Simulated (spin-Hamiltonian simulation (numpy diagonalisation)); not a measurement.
# Tetrahedral Co²⁺: resonance fields against angle

Each point is a computed resonance of high-spin Co²⁺ in a tetrahedral site at 9.4 GHz for one direction of the field in the zx plane; larger points absorb more strongly. Spin S = 3/2; g = 2.2644, 2.2592 and 2.2741 along x, y and z; D = 5530 MHz; E = 763 MHz. Nuclei are left out.

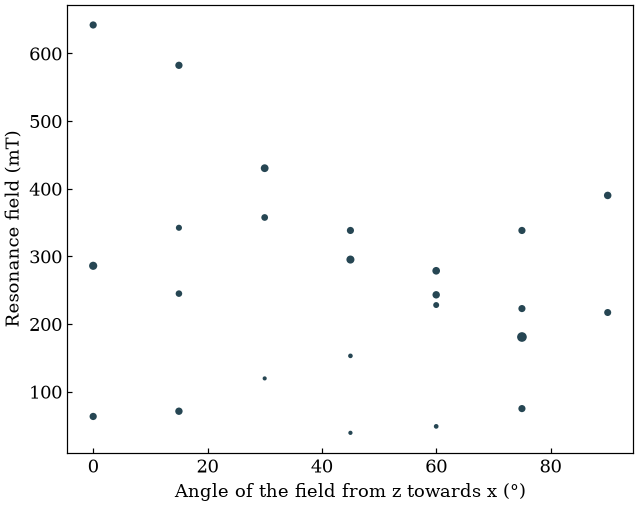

A spin of 3/2 has three allowed transitions in a strong field; where the zero-field splitting mixes the levels, further weak ones appear. With the field along z the lines run from 63.3 to 642.0 mT.
